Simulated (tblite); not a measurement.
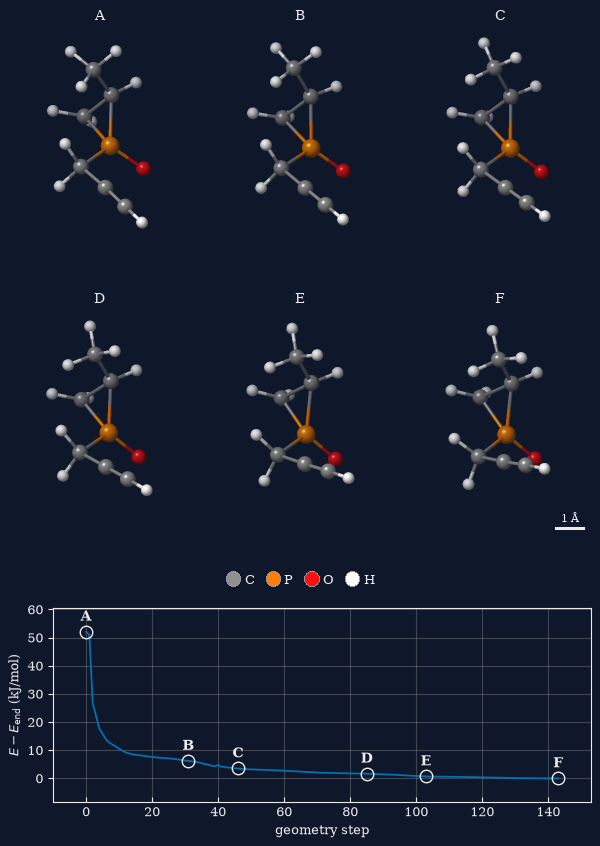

Frames of a relaxation of C$_{6}$H$_{9}$OP, marked on the history of the run. The picture is a ball-and-stick view, seen from a free direction.

Method: GFN2-xTB geometry optimisation, gas phase in tblite. 

**What happens along the run?**

The energy falls by 52.1 kJ/mol in 143 geometry steps. The atom that moves furthest after the best rigid fit is an H atom (1.31 Å). Largest moves by element: H 1.31 Å, C 0.86 Å, O 0.65 Å, P 0.40 Å. Near-neighbour distances that change, for instance: C–H 1.141 → 1.081 Å, C–C 1.514 → 1.568 Å, C–P 1.795 → 1.843 Å, C–H 1.126 → 1.087 Å. Bond angles that change, for instance: P–C–C 117.7° → 126.2°, C–P–C 121.9° → 113.8°, P–C–H 119.0° → 113.1°. Among other motions, torsion angles change about C–P by about 40°, C–C by about 30°. Cost: 11 s on 1 thread of Intel(R) Xeon(R) Processor @ 2.50GHz (shared host). From step 0 to 31: an H atom moves most (0.27 Å), energy −45.9 kJ/mol. From step 31 to 46: an H atom moves most (0.33 Å), energy −2.67 kJ/mol. From step 46 to 85: an H atom moves most (0.42 Å), energy −1.87 kJ/mol. From step 85 to 103: an H atom moves most (0.43 Å), energy −0.95 kJ/mol. From step 103 to 143: an H atom moves most (0.38 Å), energy −0.70 kJ/mol.

```csv
step,"E − E(0), kJ/mol"
0,0.00
1,-1.12
2,-25.30
3,-29.78
4,-34.41
5,-36.19
6,-38.18
7,-39.37
8,-40.04
9,-40.76
10,-41.52
17,-43.99
24,-44.89
31,-45.89
38,-47.55
45,-48.48
52,-48.98
59,-49.31
66,-49.75
73,-50.12
80,-50.31
87,-50.50
94,-50.82
101,-51.24
108,-51.48
115,-51.61
122,-51.78
129,-51.95
136,-52.05
143,-52.08
```
